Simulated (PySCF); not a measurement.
# doublet [CHClF2]+ at 3 levels

Wanted: a comparison of 3 runs (UB3LYP/6-31G*, U-wB97M-V/6-311+G**, UCAM-B3LYP/6-311+G**) of doublet [CHClF2]+. The job is set up through a Python script.

The calculation is run with PySCF 2.14.0.

3 further runs of the same task are left out: 3 set aside as unsound or not needed. Runs told in other sessions of the task aren't counted.

**1. Starting point**

[CHClF2]+ has 5 atoms, charge +1, and is taken as a doublet. SMILES of the parent species: `FC(F)Cl`. The shape is that of a PBE0-D4/def2-TZVP optimisation. That shape belongs to the parent species and isn't relaxed for this state.

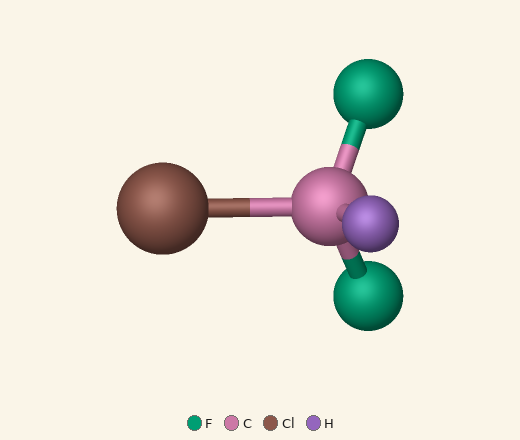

The structure, seen from a chosen angle (fluorine teal, carbon pink, chlorine brown, hydrogen purple).

**2. A single-point energy at UB3LYP/6-31G(d) (spherical functions) (run 1)**

Input file calc.py:

```python
from pyscf import gto, dft

molecule = gto.M(
    atom='''
F        0.038900      -0.568100       1.222300
C        0.109400       0.023600       0.028300
F        0.844200      -0.745900      -0.776900
Cl      -1.511000       0.208900      -0.640800
H        0.568600       1.007800       0.125800
''',
    spin=1,
    charge=1,
    basis='6-31g*',
    max_memory=1860,
    verbose=3,
)

mf = dft.UKS(molecule)
mf.xc = 'b3lyp'
mf.grids.level = 5
mf.conv_tol = 1e-10
mf.kernel()
if not mf.converged:
    mf = mf.newton().run(mf.mo_coeff, mf.mo_occ)

e_final = mf.e_tot
print('E(%s) = %.9f' % ('B3LYP', e_final))
```

Started as:

```sh
$ OMP_NUM_THREADS=1 python calc.py
```

The log of the run:

```text
WARN: HOMO -0.356918460377144 >= LUMO -0.356918460377142

converged SCF energy = -698.11310983881  <S^2> = 0.75271548  2S+1 = 2.0027136
E(B3LYP) = -698.113109839
```

It took 22 s on 1 thread of Arm Neoverse V1, shared host; peak memory 0.34 GiB.

**3. The energy at U-wB97M-V/6-311+G(d,p) (run 2)**

Input file input.py:

```python
from pyscf import gto, dft

molecule = gto.M(
    atom='''
F      0.073510    -1.073553     2.309812
C      0.206736     0.044598     0.053479
F      1.595307    -1.409547    -1.468128
Cl    -2.855376     0.394764    -1.210937
H      1.074498     1.904466     0.237728
''',
    verbose=4,
    spin=1,
    unit='bohr',
    basis='6-311+g**',
    max_memory=1860,
    charge=1,
)

myscf = dft.UKS(molecule)
myscf.xc = 'wb97m-v'
myscf.grids.level = 5
myscf.nlcgrids.level = 1
myscf.conv_tol = 1e-10
myscf.kernel()
if not myscf.converged:
    myscf = myscf.newton().run(myscf.mo_coeff, myscf.mo_occ)

e_final = myscf.e_tot
print('Final energy', e_final)
```

Started as:

```sh
$ OMP_NUM_THREADS=1 python input.py
```

The log of the run:

```text
PySCF version 2.14.0

[... 64 lines left out ...]
WARN: HOMO -0.382480848814657 >= LUMO -0.382480848814661
[... 74 lines left out ...]
converged SCF energy = -698.126984076377  <S^2> = 0.75216973  2S+1 = 2.0021686
Final energy -698.1269840763771
```

Run time: 2.8 min. Hardware: 1 thread of Arm Neoverse V1, shared host; peak memory 0.58 GiB.

**4. A single-point energy at UCAM-B3LYP/6-311+G(d,p) (run 3)**

Input file input.xyz:

```xyz
5
CHClF2
F      0.038900    -0.568100     1.222300
C      0.109400     0.023600     0.028300
F      0.844200    -0.745900    -0.776900
Cl    -1.511000     0.208900    -0.640800
H      0.568600     1.007800     0.125800
```

Input file job.py:

```python
from pyscf import gto, dft

molecule = gto.Mole()
molecule.atom = 'input.xyz'
molecule.charge = 1
molecule.basis = '6-311+g**'
molecule.spin = 1
molecule.max_memory = 1860
molecule.verbose = 3
molecule.build()

ks = dft.UKS(molecule, xc='cam-b3lyp')
ks.grids.level = 5
ks.conv_tol = 1e-10
ks.kernel()
if not ks.converged:
    ks = ks.newton().run(ks.mo_coeff, ks.mo_occ)

e_final = ks.e_tot
print('E = %.10f Eh' % e_final)
```

Started as:

```sh
$ OMP_NUM_THREADS=1 python job.py
```

The log of the run:

```text
WARN: HOMO -0.379559390820288 >= LUMO -0.379559390820285

converged SCF energy = -698.160580884084  <S^2> = 0.75301492  2S+1 = 2.0030127
E = -698.1605808841 Eh
```

Wall time 60 s (1 thread of Arm Neoverse V1, shared host); peak memory 0.54 GiB.

**5. Overview of the runs**

| run | level | nlc grid | energy (Eh) | HOMO energy (eV) | LUMO energy (eV) | ⟨S²⟩ | wall time |
| --- | --- | --- | --- | --- | --- | --- | --- |
| 1 | UB3LYP/6-31G* (spherical functions) | – | -698.113110 | -17.41 | -15.40 | 0.753 | 22 s |
| 2 | U-wB97M-V/6-311+G** | 1 | -698.126984 | -20.33 | -13.09 | 0.752 | 2.8 min |
| 3 | UCAM-B3LYP/6-311+G** | – | -698.160581 | -19.43 | -14.13 | 0.753 | 60 s |

**6. What came out**

| quantity | value |
| --- | --- |
| run 3: total energy | -698.16058 Eh |
| run 3: HOMO energy (highest over α and β) | -19.43 eV |
| run 3: LUMO energy (lowest over α and β) | -14.13 eV |
| run 3: ⟨S²⟩ | 0.753 |

Totals of different functionals can't be ranked against each other. All runs together took 4.2 min, the longest 2.8 min.
